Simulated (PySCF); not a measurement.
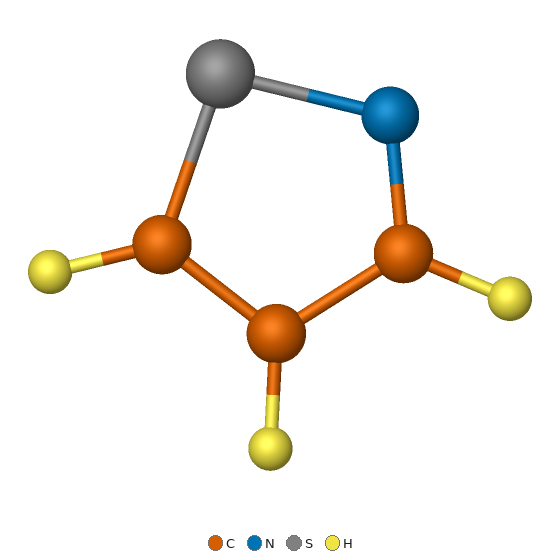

Geometry used (C₃H₃NS (isothiazole), SMILES c1cnsc1).

Vertical TDDFT excitations, CAM-B3LYP/def2-SVPD (IEF-PCM dichloromethane) with PySCF 2.14.0, at a PBE0-D3(BJ)/def2-SVP geometry (no frequency check).

### Predict the low-lying singlet excitations and the spectrum.

The lowest singlet lies at 5.65 eV (219 nm, f = 0.181); the brightest of the first 6 is S1 at 5.65 eV (219 nm), f = 0.181, mainly HOMO → LUMO (94 %). No singlet lies below 3.1 eV (beyond 400 nm), so at this level no vertical transition falls in the visible.


```
state  E (eV)  λ (nm)      f          main character
   S1    5.65     219  0.181      HOMO → LUMO (94 %)
   S2    5.94     209  0.003    HOMO−2 → LUMO (96 %)
   S3    6.26     198  0.084    HOMO−1 → LUMO (93 %)
   S4    6.32     196  0.000    HOMO → LUMO+1 (80 %)
   S5    7.01     177  0.002  HOMO−1 → LUMO+1 (80 %)
   S6    7.34     169  0.004    HOMO → LUMO+2 (83 %)
```

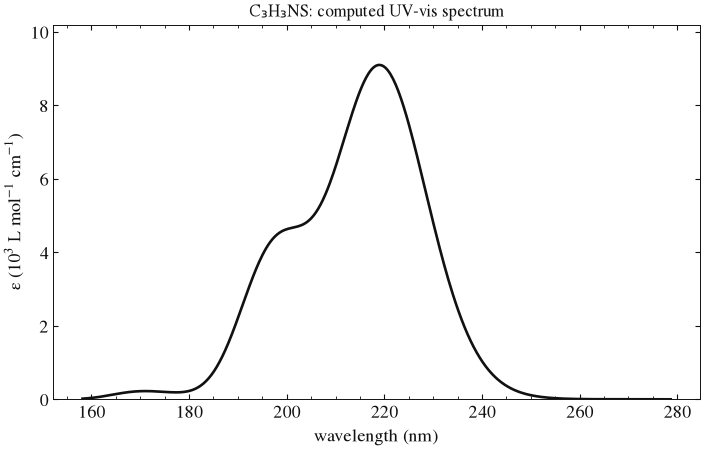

The lowest 6 singlet states are shown; each is broadened by a Gaussian of 1/e half-width 0.33 eV.

Caveats: core orbitals are frozen in the response.

Run time: the TDDFT CAM-B3LYP/def2-SVPD run behind this (8 atoms in its input) took 27 s (wall time) on one thread (processor not recorded).
